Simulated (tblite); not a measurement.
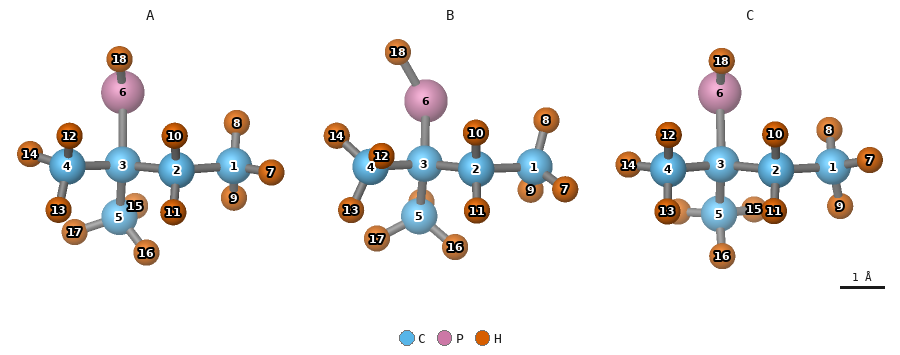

3 geometries from one relaxation of C₅H₁₂P (charge −1), in shuffled order. A ball-and-stick model, seen at a tilt.

Level of theory: GFN2-xTB geometry optimisation, gas phase in tblite 0.8.0. 

Q: Order the frames from highest to lowest energy.

A: B, A, C. They are steps 0, 29, 87, at +105.4 kJ/mol, +14.1 kJ/mol relative to the last. The atom that moves furthest after the best rigid fit is H17 (0.99 Å). By element the largest moves are H 0.99 Å, P 0.26 Å, C 0.11 Å. Some distances before and after: C3–P6 1.796 → 1.900 Å, P6–H18 1.409 → 1.365 Å, C2–C3 1.496 → 1.538 Å, C4–H14 1.126 → 1.088 Å. Among the angles between lasting bonds that change: C3–P6–H18 113.3° → 92.4°, C2–C1–H7 104.6° → 111.2°, C1–C2–H11 105.2° → 110.1°. Groups turn about C3–C5 by about 50°, C3–C4 by about 40°, C1–C2 by about 35°. The energy falls by 105.4 kJ/mol in 87 geometry steps.
